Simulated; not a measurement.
# Hf2C(OH)2 MXene monolayer in a perpendicular field

What dipole does a perpendicular field induce in the Hf2C(OH)2 MXene monolayer? A positive field points along +c.

Method: plane-wave DFT, PBE-D3(BJ), built-in PAW, in the first sound run; inputs show where later runs differ.

### 1. Set-up

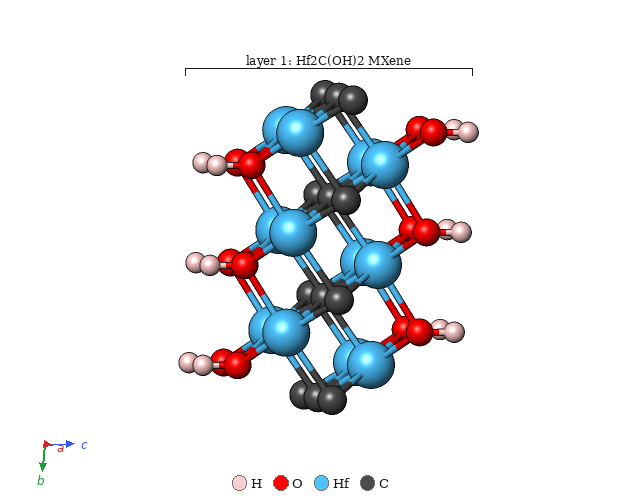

The cell as given, from the side, with the c axis across the page (hydrogen pink, oxygen red, hafnium blue, carbon dark grey). 2×3×1 cells are drawn. Some periodic images of atoms are drawn too.

The cell holds 7 atoms: 2 H, 2 O, 2 Hf and 1 C. Its edges and angles: a = 3.289 Å, b = 3.289 Å, c = 44.813 Å, α = 90.0°, β = 90.0°, γ = 120.0°. Vacuum lies along c.

### 2. Relaxing the slab

The starting cell is a guess, so the in-plane lattice and the atoms are relaxed first, with the slab cut off from its images along the normal.

The input, input.yaml:

```yaml
crystal:
  lattice:
    - [3.289, 0.0, 0.0]
    - [-1.6445, 2.848357553, 0.0]
    - [0.0, 0.0, 44.8129467943]
  atoms:
    - { symbol: H, position: [0.3333333333, 0.6666666667, 0.4228688662] }
    - { symbol: O, position: [0.3333333333, 0.6666666667, 0.4447375463] }
    - { symbol: Hf, position: [0.6666666667, 0.3333333333, 0.4710406955] }
    - { symbol: C, position: [0.0, 0.0, 0.5] }
    - { symbol: Hf, position: [0.3333333333, 0.6666666667, 0.5289593045] }
    - { symbol: O, position: [0.6666666667, 0.3333333333, 0.5552624537] }
    - { symbol: H, position: [0.6666666667, 0.3333333333, 0.5771311338] }
  periodic: [true, true, false]
kpoints:
  mp_grid: { grid: [12, 12, 1] }
hamiltonian:
  xc: pbe
  dispersion: d3bj
scf:
  occupations: { method: fermi_dirac, width: 0.05 }
  convergence: { dr2_threshold: 1.0e-09 }
relax:
  f_tol: 0.004
  max_steps: 90
  cell: {}
output:
  write_potential: true
  write_density: true
  volumetric_format: npy
```

Started as:

```bash
dft run input.yaml --threads 4 --pin off --max-ram 6144MiB --backend cpu --events-out ev --progress --plain --runs-dir out
```

Numbers of over 12 decimals in the logs are rounded to 6 here.

The program printed:

```text
Warning: relax.cell: scf.convergence.dr2_threshold = 1e-9 eV is looser than the 2.44714371352e-10 eV advised for a relaxation that steers and ends on the stress (1e-10 eV for each atom of the cell: 7, times the square of relax.cell.stress_2d_tol = 0.05 N/m over 16.9 Å (the atoms' height at the walk's start and 5 Å past either face), 2.956e-2 GPa, over a crystal's default 0.05). What an SCF threshold leaves in a stress goes as its square root, and in the free energy as the threshold itself, and one threshold admits the most on a small cell: [figures from the program's tests cut] Set scf.convergence.dr2_threshold to 2.44714371352e-10 eV or tighter. [rest of the remark cut]
Engine: dft, x86_64-unknown-linux-gnu
Pseudopotentials: kind: paw
Pseudopotential: H, paw, valence charge 1, recommended cutoff 420 eV (normal), H.paw
Pseudopotential: O, paw, valence charge 6, recommended cutoff 420 eV (normal), O.paw
Pseudopotential: Hf, paw, valence charge 26, recommended cutoff 420 eV (normal), Hf.paw
Pseudopotential: C, paw, valence charge 4, recommended cutoff 420 eV (normal), C.paw
Functional definition: PBE
  parameter kappa = 0.804
  parameter beta = 0.066725
  exchange = pbe_x(kappa = kappa, mu = beta*pi^2/3)
  correlation = pbe_c(beta = beta)
Crystal: 7 atoms, lattice volume = 419.819 Å³
Basis set: ecut = 420 eV, 8369 PW (Γ), exchange–correlation on 48×48×600 points (8 copies of the dense FFT grid, shifted against one another)
Bands: 42, of which v1, the nominal top of the filled ones, is band 35 counted from 1 (34 counted from 0)
Symmetry: 12 space group operations
Space group: P-3m1 (ITA 164), of the structure as read, at distance tolerance 7.5e-5 Å
k-points: 19 of 144
Non-local potential: H, projectors of the file, l = 0: 2, l = 1: 1
Non-local potential: O, projectors of the file, l = 0: 2, l = 1: 2, l = 2: 1
Non-local potential: Hf, projectors of the file, l = 0: 3, l = 1: 2, l = 2: 2, l = 3: 3
Non-local potential: C, projectors of the file, l = 0: 2, l = 1: 2, l = 2: 1
PAW form: soft (Blöchl's): semilocal exchange-correlation on the pseudo side does not see the compensation charge
PAW one-centre angular grid: H, 110 points (default); XC on 64 Gauss nodes
PAW one-centre angular grid: O, 110 points (default); XC on 64 Gauss nodes
PAW one-centre angular grid: Hf, 590 points (default); XC on 64 Gauss nodes
PAW one-centre angular grid: C, 110 points (default); XC on 64 Gauss nodes
Initial density: superposition of atomic densities (neutral atoms: chi_scale 0, normalization atom), corrected by the library's trained network
Initial wavefunctions: pseudopotential atomic-orbital guess
Functional: x = pbe(κ = 0.804, μ = 0.219515), c = pbe(β = 0.066725)
SCF iter   1: F=—  HF=-32865.807982 eV  |F-HF|=—  |Δ(HF+E_count)|=         —  Δρ=3.61e-3  dr2=5.92e-1  ethr=1.77e-3  ⟨swp⟩=13.7  Hψ=4950  notcnv=0
preconditioner: auto → LDOS  [insulator: Δε(μ)=0.129 eV  Ē_g=16.877 eV  σ=0.050 eV  W_gap=0.53  n_scr=28 (ndim 8)  ℏωp=14.7 eV  f_vac=0.799  D(μ)=0.90/eV (n_scr^D=8)  ε∞_Penn≈1.8  β→1.0]
SCF iter   2: F=—  HF=-32865.753890 eV  |F-HF|=—  |Δ(HF+E_count)|=   5.41e-2  Δρ=4.11e-3  dr2=1.20e-1  ethr=8.46e-4  ⟨swp⟩=4.6  Hψ=1577  notcnv=0  defer=22
SCF iter   3: F=—  HF=-32865.734639 eV  |F-HF|=—  |Δ(HF+E_count)|=   1.93e-2  Δρ=2.11e-3  dr2=5.65e-2  ethr=1.72e-4  ⟨swp⟩=5.3  Hψ=1574  notcnv=0  defer=24
SCF iter   4: F=—  HF=-32865.727289 eV  |F-HF|=—  |Δ(HF+E_count)|=   7.35e-3  Δρ=6.84e-4  dr2=1.14e-2  ethr=8.07e-5  ⟨swp⟩=3.5  Hψ=1332  notcnv=0  defer=23
SCF iter   5: F=—  HF=-32865.726140 eV  |F-HF|=—  |Δ(HF+E_count)|=   1.15e-3  Δρ=2.67e-4  dr2=5.83e-4  ethr=1.63e-5  ⟨swp⟩=4.4  Hψ=1662  notcnv=0  defer=21
SCF iter   6: F=—  HF=-32865.726238 eV  |F-HF|=—  |Δ(HF+E_count)|=   9.83e-5  Δρ=8.48e-5  dr2=1.11e-4  ethr=8.33e-7  ⟨swp⟩=3.4  Hψ=1734  notcnv=0  defer=21
SCF iter   7: F=—  HF=-32865.726282 eV  |F-HF|=—  |Δ(HF+E_count)|=   4.36e-5  Δρ=5.28e-5  dr2=3.88e-5  ethr=1.59e-7  ⟨swp⟩=2.9  Hψ=1631  notcnv=0  defer=21
SCF iter   8: F=—  HF=-32865.726253 eV  |F-HF|=—  |Δ(HF+E_count)|=   2.92e-5  Δρ=2.38e-5  dr2=3.05e-6  ethr=5.54e-8  ⟨swp⟩=3.3  Hψ=1845  notcnv=0  defer=21
SCF iter   9: F=—  HF=-32865.726072 eV  |F-HF|=—  |Δ(HF+E_count)|=   1.80e-4  Δρ=1.75e-5  dr2=2.71e-6  ethr=4.35e-9  ⟨swp⟩=4.0  Hψ=2042  notcnv=0  defer=21
SCF iter  10: F=—  HF=-32865.726072 eV  |F-HF|=—  |Δ(HF+E_count)|=   2.92e-7  Δρ=9.07e-6  dr2=3.09e-7  ethr=3.87e-9  ⟨swp⟩=2.5  Hψ=1466  notcnv=0  defer=21
SCF iter  11: F=—  HF=-32865.726072 eV  |F-HF|=—  |Δ(HF+E_count)|=   5.53e-8  Δρ=1.35e-6  dr2=1.29e-8  ethr=4.41e-10  ⟨swp⟩=3.3  Hψ=1975  notcnv=0  defer=21
SCF iter  12: F=-32865.726072 eV  HF=-32865.726072 eV  |F-HF|=1.57e-8  |Δ(HF+E_count)|=   1.38e-9  Δρ=4.65e-7  dr2=6.15e-10  ethr=1.43e-12  ⟨swp⟩=12.3  Hψ=9583  notcnv=0
SCF 1 converged in 12 iterations: F = -32865.726072 eV  dr2 = 6.15e-10
  greatest PAW one-centre occupation: 0.998 electrons in one spin orbital (limit 2), on the Hf atom at site 4 (counted from 0), in its partial waves of l = 0
relax step   1: F+E_penalty+E_count = -32865.72607208 eV  Δ(F+E_penalty+E_count) = +0.000e0 eV  max|allowed force component| = 3.058e0 eV/Å  Δτ_max = 0.0000 Å  P = -0.932 N/m  Ω = 419.819 Å³  fix = [c, alpha, beta]  reactions: c -0.000 N/m  (12 SCF iters, accepted)
Crystal: 7 atoms, lattice volume = 414.349 Å³
Basis set: ecut = 420 eV, 8261 PW (Γ), exchange–correlation on 48×48×600 points (8 copies of the dense FFT grid, shifted against one another)
Initial density: handed on by an earlier stage of this run
Initial wavefunctions: those handed on with the density
iter 1 solved again at ethr=1.35e-3 eV; its pass at ethr=3.10e-3 eV (dr2=9.42e-1 eV) is discarded
SCF iter   1: F=—  HF=-32866.002114 eV  |F-HF|=—  |Δ(HF+E_count)|=         —  Δρ=9.40e-3  dr2=9.56e-1  ethr=1.35e-3  ⟨swp⟩=2.1  Hψ=5534  notcnv=0
preconditioner: auto → LDOS  [metal: Δε(μ)=0.113 eV  Ē_g=17.182 eV  σ=0.050 eV  W_gap=0.50  n_scr=28 (ndim 8)  ℏωp=14.8 eV  f_vac=0.799  D(μ)=0.53/eV (n_scr^D=6)  β→1.0]
SCF iter   2: F=—  HF=-32868.597861 eV  |F-HF|=—  |Δ(HF+E_count)|=    2.60e0  Δρ=2.10e-2  dr2=6.96e1  ethr=1.35e-3  ⟨swp⟩=8.7  Hψ=3220  notcnv=0  defer=31  recentre
SCF iter   3: F=—  HF=-32865.911153 eV  |F-HF|=—  |Δ(HF+E_count)|=    2.69e0  Δρ=5.98e-3  dr2=5.92e-1  ethr=1.35e-3  ⟨swp⟩=7.3  Hψ=2478  notcnv=0  defer=19
SCF iter   4: F=—  HF=-32865.841213 eV  |F-HF|=—  |Δ(HF+E_count)|=   6.99e-2  Δρ=4.09e-3  dr2=2.29e-1  ethr=8.45e-4  ⟨swp⟩=3.9  Hψ=1198  notcnv=0  defer=25
[...]
[... from here on, the SCF cycles and remarks between the steps are left out ...]
relax step   4: F+E_penalty+E_count = -32866.11717254 eV  Δ(F+E_penalty+E_count) = -1.883e-2 eV  max|allowed force component| = 2.576e-1 eV/Å  Δτ_max = 0.0610 Å  P = -0.122 N/m  Ω = 412.780 Å³  energy of the carried Pulay correction = +4.360e-3 eV  fix = [c, alpha, beta]  reactions: c -0.000 N/m  (12 SCF iters, accepted)
relax step   5: F+E_penalty+E_count = -32866.11857497 eV  Δ(F+E_penalty+E_count) = -1.402e-3 eV  max|allowed force component| = 2.433e-1 eV/Å  Δτ_max = 0.0144 Å  P = +0.164 N/m  Ω = 413.589 Å³  energy of the carried Pulay correction = +3.855e-3 eV  fix = [c, alpha, beta]  reactions: c +0.000 N/m  (10 SCF iters, accepted)
relax step   6: F+E_penalty+E_count = -32866.11975206 eV  Δ(F+E_penalty+E_count) = -1.177e-3 eV  max|allowed force component| = 1.101e-2 eV/Å  Δτ_max = 0.0041 Å  P = +0.073 N/m  Ω = 413.871 Å³  energy of the carried Pulay correction = +3.679e-3 eV  fix = [c, alpha, beta]  reactions: c +0.000 N/m  (8 SCF iters, accepted)
relax step   7: F+E_penalty+E_count = -32866.11970670 eV  Δ(F+E_penalty+E_count) = +4.535e-5 eV  max|allowed force component| = 4.260e-3 eV/Å  Δτ_max = 0.0007 Å  P = +0.020 N/m  Ω = 413.975 Å³  energy of the carried Pulay correction = +3.614e-3 eV  fix = [c, alpha, beta]  reactions: c +0.000 N/m  (7 SCF iters, accepted)
relax step   8: F+E_penalty+E_count = -32866.11968616 eV  Δ(F+E_penalty+E_count) = +2.054e-5 eV  max|allowed force component| = 5.377e-4 eV/Å  Δτ_max = 0.0004 Å  P = +0.001 N/m  Ω = 414.012 Å³  energy of the carried Pulay correction = +3.591e-3 eV  fix = [c, alpha, beta]  reactions: c +0.000 N/m  (6 SCF iters, accepted)
relax step   9: F+E_penalty+E_count = -32866.11642875 eV  Δ(F+E_penalty+E_count) = +3.257e-3 eV  max|allowed force component| = 5.315e-4 eV/Å  Δτ_max = 0.0000 Å  P = -0.063 N/m  Ω = 414.012 Å³  fix = [c, alpha, beta]  reactions: c -0.000 N/m  stress off target by 6.31e-2 N/m on what of the cell is left free  SCF on the basis re-selected at this cell (its energy is not comparable with the rows above)  (5 SCF iters)
relax step  10: F+E_penalty+E_count = -32866.11659590 eV  Δ(F+E_penalty+E_count) = -1.672e-4 eV  max|allowed force component| = 1.348e-3 eV/Å  Δτ_max = 0.0008 Å  P = -0.002 N/m  Ω = 413.761 Å³  energy of the carried Pulay correction = +1.562e-4 eV  fix = [c, alpha, beta]  reactions: c -0.000 N/m  (6 SCF iters, accepted)
iter 1 solved again at ethr=1.12e-7 eV; its pass at ethr=3.10e-3 eV (dr2=7.82e-5 eV) is discarded
SCF iter   1: F=—  HF=-32866.116533 eV  |F-HF|=—  |Δ(HF+E_count)|=         —  Δρ=2.26e-6  dr2=4.83e-9  ethr=1.12e-7  ⟨swp⟩=7.1  Hψ=8966  notcnv=0
eigensolver tolerance schedule: the retry pair's looser diagonalisation over-reported the residual by 16201.11 of it (diagonalisation noise at 1.40 of the residual, at the tolerance the schedule requests for it); recorded, not acted on — ethr = c·dr2/N_el stays at c = 1.0e-1
preconditioner: auto → LDOS  [metal: Δε(μ)=0.054 eV  Ē_g=16.999 eV  σ=0.050 eV  W_gap=0.25  n_scr=28 (ndim 8)  ℏωp=14.8 eV  f_vac=0.806  D(μ)=2.52/eV (n_scr^D=14)  β→1.0]
SCF iter   2: F=—  HF=-32866.116429 eV  |F-HF|=—  |Δ(HF+E_count)|=   1.04e-4  Δρ=1.15e-6  dr2=6.71e-9  ethr=6.90e-12  ⟨swp⟩=6.4  Hψ=3739  notcnv=0
SCF iter   3: F=—  HF=-32866.116429 eV  |F-HF|=—  |Δ(HF+E_count)|=   2.70e-9  Δρ=3.63e-7  dr2=1.76e-9  ethr=6.90e-12  ⟨swp⟩=2.7  Hψ=1583  notcnv=0
SCF iter   4: F=-32866.116429 eV  HF=-32866.116429 eV  |F-HF|=1.25e-9  |Δ(HF+E_count)|=  1.96e-10  Δρ=1.50e-7  dr2=9.70e-10  ethr=1.43e-12  ⟨swp⟩=16.2  Hψ=8512  notcnv=0
SCF 11 converged in 4 iterations: F = -32866.116429 eV  dr2 = 9.70e-10
relax step  11: F+E_penalty+E_count = -32866.11642907 eV  Δ(F+E_penalty+E_count) = +1.668e-4 eV  max|allowed force component| = 1.326e-3 eV/Å  Δτ_max = 0.0000 Å  P = -0.004 N/m  Ω = 413.761 Å³  fix = [c, alpha, beta]  reactions: c -0.000 N/m  stress off target by 3.87e-3 N/m on what of the cell is left free  SCF on the basis re-selected at this cell (its energy is not comparable with the rows above)  (4 SCF iters)
basis re-selected at this cell: Δ(F+E_penalty+E_count) = +1.668e-4 eV, ΔP = -0.002 N/m vs the last step (what re-selecting the basis moved, of the pressure what is left beyond the Pulay correction that the steps carried, after the strain that the cell walked since its last selection, with what the two solves' SCF thresholds leave and, on support functions, any second-order correction that the steps lacked; it is no m [...]
WARN: The output density's exchange-correlation potential varies sharply where the density is thin. Do not read a vacuum level from v_tot or v_xc, or from such a field of the output density. On a cell that repeats whose density bears no net charge and no dipole along the vacuum's axis use v_es (v_loc + v_h of the components); under efield.dipole_correction with no amplitude use v_es + v_field, which holds any externa [...]
SCF converged after 4 iterations
Free energy (F): -32866.116429 eV
Harris-Foulkes:  -32866.116429 eV  (|F-HF|=1.25e-9)
Internal energy: -32866.096704 eV  (E = F + TS)
E sigma→0 (E₀):  -32866.106567 eV
Entropy (-TS):   -0.019725 eV (-2.818 meV/atom)
Fermi energy:    -2.336506 eV
--- Per-component energies (eV) ---
  E_band       = -1367.332904
  E_kinetic    = 1317.364262
  E_local      = -457521.047404  (includes V_loc(G=0)·N_el)
  E_nonlocal   = -2361.273860
  E_hartree    = 227617.546113
  E_xc         = -814.419304
  E_vxc        = -804.699170  (∫ρ·V_xc dr)
  E_paw        = -14271.909369  (= ΣΔE_a)
  E_vpaw       = 2767.207442  (= ΣTr[D̂ρ^β])
  E_aug_tail   = 0.002524  (compensation charges beyond the density's cutoff)
  E_ewald      = 213168.708319
  E_disp       = -1.067985  (pairwise vdW)
  E_smearing   = -0.019725  (= −TS)
  E_closure    = 0.000000  (closes the sum)
  Σ components = -32866.116429   (vs F -32866.116429, Δ=0.00e0)
--- Forces (eV/Å), atoms counted from 1 ---
  atom   1  H     -0.00000000     0.00000000     0.00018307
  atom   2  O     -0.00000000     0.00000000    -0.00000521
  atom   3  Hf    -0.00000000    -0.00000000     0.00132589
  atom   4  C      0.00000000     0.00000000     0.00000000
  atom   5  Hf     0.00000000     0.00000000    -0.00132589
  atom   6  O      0.00000000    -0.00000000     0.00000521
  atom   7  H      0.00000000    -0.00000000    -0.00018307
  max |Σ_I F_I| component: 9.25e-18 eV/Å
--- 2D stress c σ (N/m, compression-positive) ---
       -0.003866      -0.000000      -0.000000
       -0.000000      -0.003866      -0.000000
       -0.000000      -0.000000      -0.000000
  P = ½ c Tr σ = -0.0039 N/m
--- Band table (eV; the first three rows and the last of 19) ---
  k-point 0: bands = [... 31 lower, -7.5037, -5.2760, -5.2760, -2.6368, -2.4858, -1.9443, -1.9443, -1.9187, ... 3 higher]
  k-point 1: bands = [... 31 lower, -7.2643, -5.6176, -5.3396, -2.4985, -2.4005, -2.2836, -1.7658, -1.7524, ... 3 higher]
  k-point 2: bands = [... 31 lower, -6.9218, -6.3067, -5.4620, -2.9498, -2.1587, -2.1272, -1.3360, -1.2703, ... 3 higher]
  k-point 18: bands = [... 31 lower, -6.9030, -6.9030, -5.9953, -1.4061, -1.0590, -1.0590, 0.9906, 0.9906, ... 3 higher]
  the weakly bound empty levels are not read free of the cell's end (no_gap_told)
--- Relaxed structure (9 steps of the walk, 9 accepted, 2 SCFs on fresh bases) ---
  F+E_penalty+E_count = -32866.11642907 eV   max|allowed force component| = 1.326e-3 eV/Å   (the final SCF, on the basis selected at the relaxed cell)
  cell:  # Å, volume = 413.7609 Å³
    - [3.265184, 0.0, 0]
    - [-1.632592, 2.827732, 0]
    - [0, 0, 44.8129467943]
  atoms:
    - { symbol: H, position: [0.333333, 0.666667, 0.421001] }
    - { symbol: O, position: [0.333333, 0.666667, 0.442768] }
    - { symbol: Hf, position: [0.666667, 0.333333, 0.472898] }
    - { symbol: C, position: [0, 0, 0.5] }
    - { symbol: Hf, position: [0.333333, 0.666667, 0.527102] }
    - { symbol: O, position: [0.666667, 0.333333, 0.557232] }
    - { symbol: H, position: [0.666667, 0.333333, 0.578999] }
```

It took 72 s on 4 threads of Intel Xeon Platinum 8259CL at 2.50GHz (Skylake/Cascade Lake), shared host; peak memory 1.1 GiB.

Step by step:

```tsv
step	energy less that of the first step (eV)	largest force component (eV/Å)	volume (Å³)
1	0.0000	3.0577	419.82
2	-0.0785	3.1259	414.35
3	-0.3723	0.1614	407.78
4	-0.3911	0.2576	412.78
5	-0.3925	0.2433	413.59
6	-0.3937	0.0110	413.87
7	-0.3936	0.0043	413.97
8	-0.3936	0.0005	414.01
9*	-0.3904	0.0005	414.01
10	-0.3905	0.0013	413.76
11*	-0.3904	0.0013	413.76
```

Relaxation steps marked * repeat the geometry before them on a plane-wave basis chosen anew for their cell, so energy and pressure can jump there.

Forces are held to the 12 operations that the run works with; a distortion that breaks them can't arise in this run.

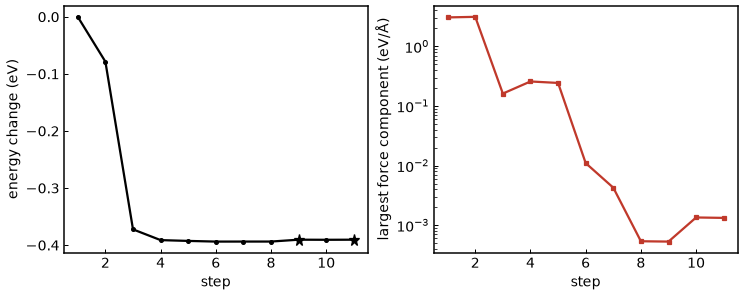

Energy and largest force along the relaxation. Stars mark steps on a basis chosen anew.

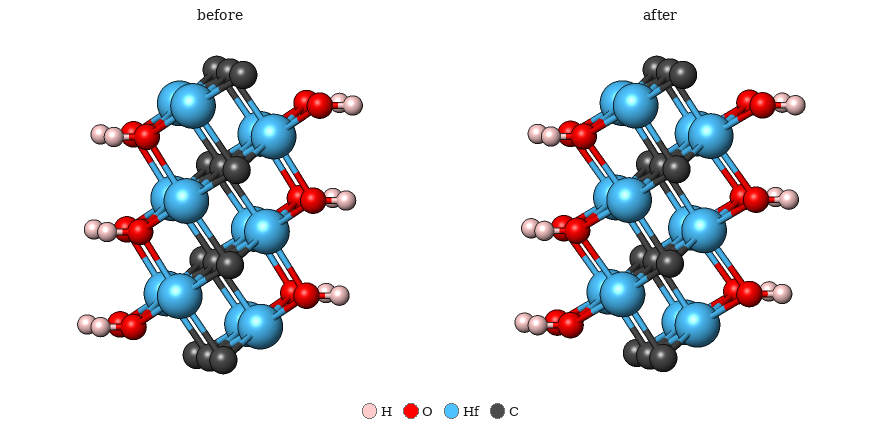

The structure before and after the relaxation, drawn at the same scale.

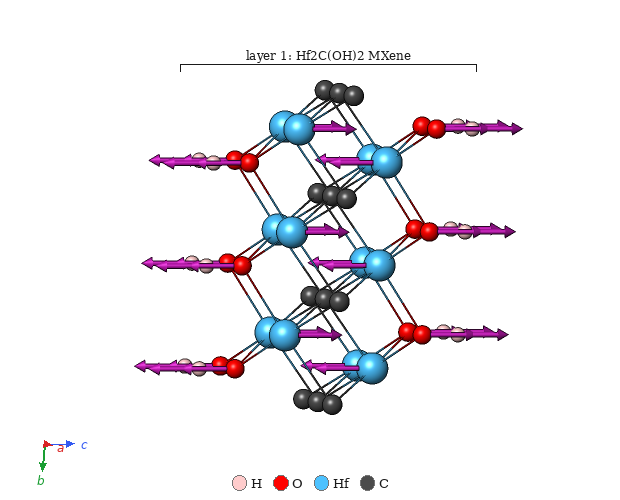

Displacements in the relaxation, exaggerated, measured against the changing cell; the longest in the cell stands for 0.09 Å. 2×3×1 cells are drawn. Some periodic images of atoms are drawn too.

```tsv
cell as run	before	after	change
a (Å)	3.289	3.265	-0.7 %
b (Å)	3.289	3.265	-0.7 %
```

The atoms that moved most (Å, along periodic axes as changes of fractional coordinates times the final cell, across vacuum about the mean position):

```tsv
atom	dx	dy	dz	length
O2	0.000	0.000	-0.088	0.088
O6	0.000	0.000	0.088	0.088
H1	0.000	0.000	-0.084	0.084
H7	0.000	0.000	0.084	0.084
Hf3	0.000	0.000	0.083	0.083
Hf5	0.000	0.000	-0.083	0.083
```

The relaxed structure:

```cif
data_structure
_symmetry_space_group_name_H-M 'P 1'
_symmetry_Int_Tables_number 1
_cell_length_a 3.2652
_cell_length_b 3.2652
_cell_length_c 44.8129
_cell_angle_alpha 90.000
_cell_angle_beta 90.000
_cell_angle_gamma 120.000
_cell_volume 413.76
loop_
_atom_site_label
_atom_site_type_symbol
_atom_site_fract_x
_atom_site_fract_y
_atom_site_fract_z
_atom_site_occupancy
H1 H 0.33333 0.66667 0.42100 1
O2 O 0.33333 0.66667 0.44277 1
Hf3 Hf 0.66667 0.33333 0.47290 1
C4 C 0.00000 0.00000 0.50000 1
Hf5 Hf 0.33333 0.66667 0.52710 1
O6 O 0.66667 0.33333 0.55723 1
H7 H 0.66667 0.33333 0.57900 1
```

This step gave:

* energy at zero smearing: -32866.1066 eV

The lattice constant a goes from 3.289 to 3.265 Å.

(Continued in part 2 of 4.)

[Logs are printed without paths, hosts, clocks, repeated set-up lines and the standing remarks that a program may print on its own settings, such as how far it seeks lower states.]

[Hosts, paths, dates, database ids (printed as entryN), source tags and the programs' standing remarks are cut or masked in the printed files.]

[Maps of the electrostatic potential energy from the program leave out the sawtooth potential of an applied field or a dipole correction, so their vacuum need not be flat; planar profiles and work functions include it.]
